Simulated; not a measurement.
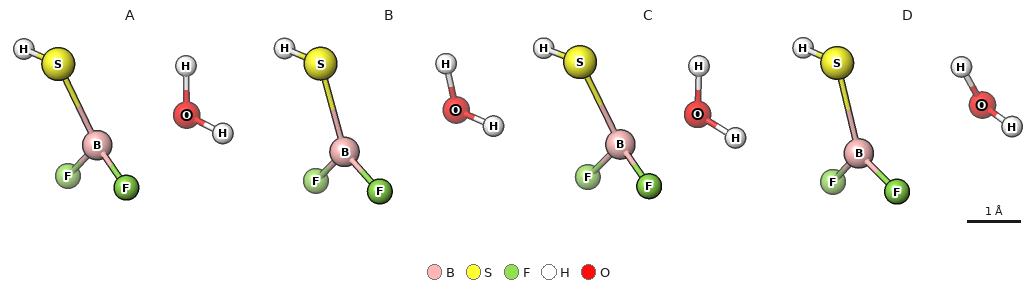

4 geometries from one relaxation of BH$_{3}$SOF$_{2}$, in shuffled order. The picture is a ball-and-stick view, seen at a tilt.

The run was meant to prepare an end point of a later path (reaction) calculation, from a guessed geometry; whether the relaxed structure still is that end point isn't judged here.

The calculation used UKS PBE0-D4/cc-pVDZ. Settings: collinear spin; force threshold 0.03 eV/Å; at most 50 steps.

> Put them in the order of the run, from the start to the converged end.

D, B, A, C. They are steps 0, 1, 3, 8, at +0.251 eV, +0.231 eV, +0.075 eV relative to the last. The largest move after the best rigid fit is that of the O atom, 0.57 Å. Largest moves by element: O 0.57 Å, B 0.46 Å, H 0.40 Å, F 0.29 Å, S 0.04 Å. Near-neighbour distances that change, for instance: B–O 2.796 → 1.768 Å, B–F 1.328 → 1.367 Å, B–F 1.322 → 1.352 Å, B–S 1.860 → 1.882 Å. Among the angles between lasting bonds that change: S–B–F 122.5° → 117.8°, H–O–H 102.6° → 106.1°, F–B–F 119.8° → 116.6°. Over 8 geometry steps the energy falls by 0.251 eV. Largest force component: 0.91 eV/Å at the start, 0.025 eV/Å at the end. The run took 36 s on 2 threads of Arm Neoverse V1 (shared host), peak memory 0.25 GiB.

Limits of the set-up: the start holds two separate molecules, 2.7 Å apart at their closest, whose relative position is a soft coordinate.
